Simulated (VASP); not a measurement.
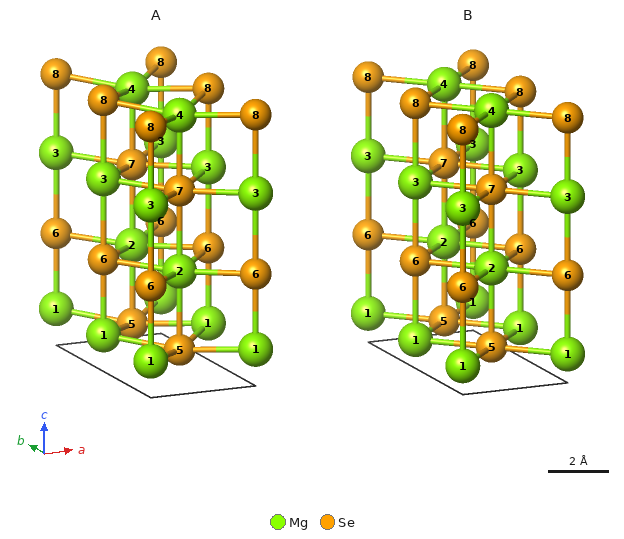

Two geometries of a slab of composition MgSe, drawn at one scale. One is the start of a relaxation, the other its converged end. A ball-and-stick model of the 1 × 2 repeat of the cell, outlined in the plane, without the vacuum, seen from a free direction.

Theory: Kohn-Sham DFT of a periodic cell, r2SCAN, VASP PAW PBE potentials, recommended (VASP). Set-up: plane-wave cutoff 520 eV; k-point mesh 7 × 7 × 1; occupations gaussian; smearing width 0.03 eV; no spin polarisation.

Which one is relaxed?

Answer. Structure A is the relaxed one. The run lets the atoms move in a fixed cell. The energy falls by 0.172 eV per cell of the calculation in 7 geometry steps. The largest force component goes from 0.64 to 0.0099 eV/Å. The largest moves relative to the layer's centre, 0.16 Å, are those of Mg1 and Mg4. Mg1 goes along the normal (+c). By element the largest moves are Mg 0.16 Å, Se 0.11 Å. The cell stays as it was. Some distances before and after: Mg1–Se6 2.732 → 2.618 Å, Mg2–Se7 2.732 → 2.796 Å, Mg1–Se5 2.732 → 2.745 Å, Mg2–Se5 2.732 → 2.726 Å. Among the angles between lasting bonds that change: Se8–Mg4–Se8 180.0° → 168.8°, Mg1–Se5–Mg1 180.0° → 168.8°, Se6–Mg2–Se6 180.0° → 173.3°.

The r2SCAN relaxation behind this (8 atoms in its input) took 18 min (wall time) on 2 MPI ranks of AMD EPYC 9R45 (Zen 5). Command: `mpirun -np 2 vasp_std > vasp.out`. The host was shared with other jobs.
